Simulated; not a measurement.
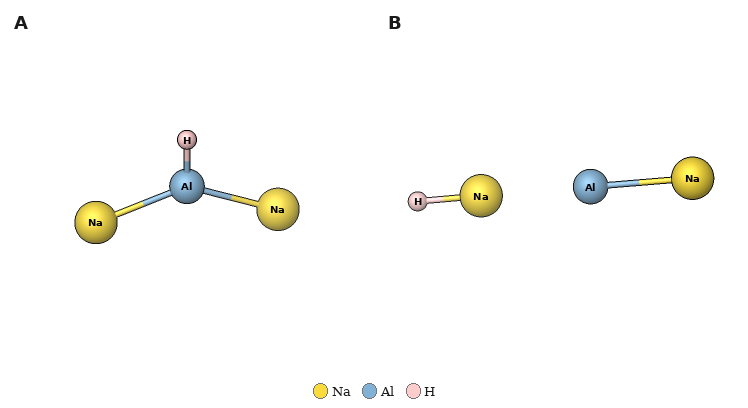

2 stationary structures of one formula. Geometries: PBE0-D4/def2-TZVP. Electronic energies: ωB97M-V/def2-TZVPP, without zero-point energy. No frequency run is at hand to confirm each as a minimum.

**Which is lowest in energy, and by how much?**

A is lowest (C2v); B lies 124.4 kJ/mol above it (C∞v).

Give E(B) − E(A) in kJ/mol at these levels too: PBE0-D4/def2-TZVP; ωB97M-V/def2-TZVPP; PBE0-D4/def2-TZVPP; RHF-CCSD(T) (frozen core)/def2-TZVPP; B3LYP-D4/def2-TZVPP; r2SCAN-D4/def2-TZVPP; PBE-D4/def2-TZVPP.

```csv
level,E(B) − E(A) (kJ/mol)
PBE0-D4/def2-TZVP,+143.9
ωB97M-V/def2-TZVPP,+124.4
PBE0-D4/def2-TZVPP,+143.7
RHF-CCSD(T) (frozen core)/def2-TZVPP,+132.1
B3LYP-D4/def2-TZVPP,+128.3
r2SCAN-D4/def2-TZVPP,+148.4
PBE-D4/def2-TZVPP,+141.2
```

Cost: 14 timed runs behind this (inputs of 4 atoms) needed 1.2 to 19 s of wall time each (median 3.6 s), on 2 threads of Arm Neoverse V2. The hosts were shared with other jobs. The program was a development build.
